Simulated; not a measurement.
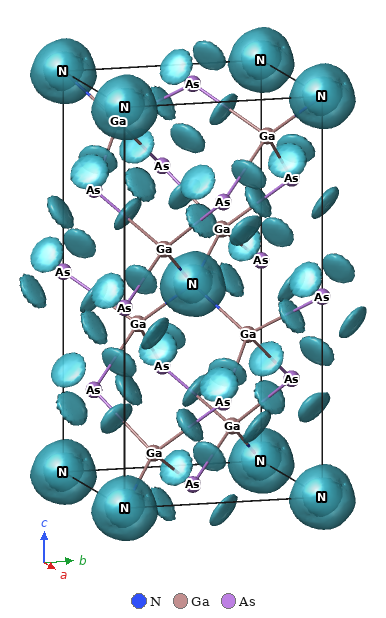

Figure. Ga$_{4}$As$_{3}$N. Isosurface of the electron localisation function at 0.75 (cyan), seen slightly off an axis. Only the valence region is drawn (cores and ρ < 0.01 e/Å³ removed). Sticks mark near contacts.

Space group I-42m; started from the ordered alloy on zincblende lattice prototype, which need not be the ambient phase.

All numbers below come from an electronic-structure code, DFT, r2SCAN, plane waves, PAW.

Core electrons are frozen (PAW), and the valence fields are smoothed inside the atomic spheres.

**What do the ELF domains correspond to?**

The ELF exceeds this value in 24 regions between bonded As–Ga atoms (shared pairs) and two regions wrapped around N (the valence shell of each), counted in one cell of 16 atoms. Regions shared between cells count once.

Values along some short contacts:
Ga–N (2.01 Å): the ELF peaks at about 0.85 in the valence shell of N, 0.7 Å from its nucleus, and is about 0.45 at the midpoint. Ga–As (2.42 Å): the ELF peaks at about 0.80 between the atoms: a shared electron pair.

Timing: the r2SCAN single point behind this (8 atoms in its input) needed 21 s of wall time on 4 threads of Arm Neoverse V2, with a peak memory of 0.99 GiB. The host was shared with other jobs. The program was a development build.
